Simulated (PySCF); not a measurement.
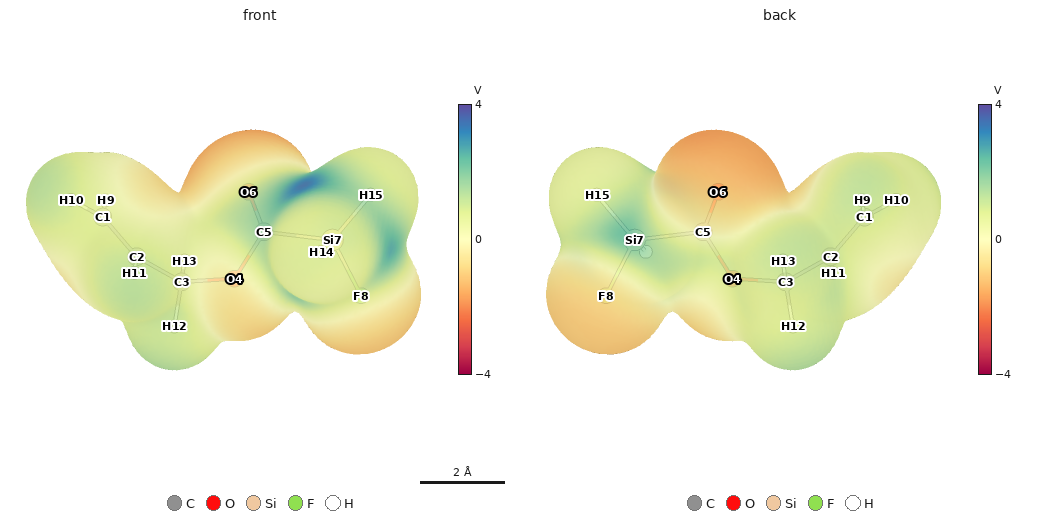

*C$_{4}$H$_{7}$FO$_{2}$Si (SMILES C=CCOC(=O)[SiH2]F). The molecular electrostatic potential painted on the density surface at 0.004 e/bohr³, seen from the front and from behind; red is negative and blue positive.*

Geometry: GFN2-xTB.

Theory: PBE0/pcSseg-1, SCF density, gas phase, non-relativistic in PySCF 2.14.0.

```xyz
15

C    -2.7816    0.2671    0.0861
C    -1.7967   -0.6087    0.1317
C    -0.7144   -0.7035   -0.8993
O     0.5843   -0.6227   -0.2907
C     1.0923    0.5863   -0.0510
O     0.5311    1.6211   -0.3111
Si    2.8251    0.3766    0.7461
F     3.6579   -0.5549   -0.2669
H    -2.8694    0.9791   -0.7175
H    -3.5412    0.3066    0.8480
H    -1.7043   -1.3108    0.9495
H    -0.7310   -1.6791   -1.3939
H    -0.8115    0.0997   -1.6361
H     2.7268   -0.3924    1.9751
H     3.5281    1.6436    0.8081
```

Question: Describe the electrostatic potential map.

Answer: The most negative region (about −1.7 V) lies over O6, the most positive (about +3.0 V) over Si7. O6 is a likely acceptor of a hydrogen bond.

Timing: the PBE0/pcSseg-1 NMR shielding run behind this (15 atoms in its input) needed 99 s on one thread of Intel Xeon at 2.5 GHz, with a peak memory of 0.8 GiB. The host was shared, so the time is rough.
